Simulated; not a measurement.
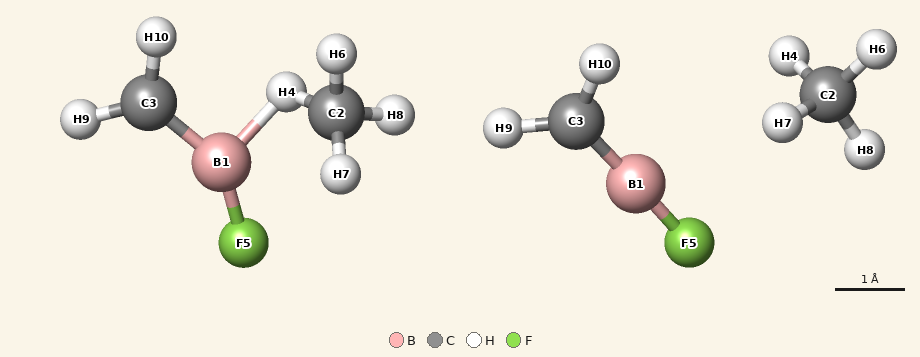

Two geometries of C$_{2}$H$_{6}$BF (started from a transition state, displaced along its imaginary mode), drawn at one scale. One is the start of a relaxation, the other its converged end. A ball-and-stick model, seen at a tilt.

These are results of an electronic-structure code, RKS PBE0-D4/def2-TZVP, not measurements. Set-up: force threshold 0.005 eV/Å; at most 200 steps.

### Which geometry has the lower energy?

The right one is the relaxed one. The largest move after the best rigid fit is that of H6, 1.18 Å. By element the largest moves are H 1.18 Å, B 0.84 Å, C 0.56 Å, F 0.43 Å. Some distances before and after: B1–H4 1.415 → 2.949 Å, B1–C2 1.912 → 3.287 Å, B1–F5 1.342 → 1.282 Å, C2–H4 1.030 → 1.091 Å. Bonds break, among them: B1–H4 (1.42 → 2.95 Å). Among the angles between lasting bonds that change: C3–B1–F5 143.2° → 178.4°, H4–C2–H7 130.1° → 110.0°, H4–C2–H6 98.9° → 109.0°. Over 38 accepted moves (49 points after the start) the energy falls by 73.0 kJ/mol. The largest force component goes from 4 to 0.0018 eV/Å. The line search rejected the trial steps at points 6, 11, 15, 17, 19, 25, 31, 33 and more of the run, counted from 0. The forces were under the threshold at step 20 (counted from 0), but the run went on from there. Cost: 72 s on 4 threads of Arm Neoverse V1 (shared host).
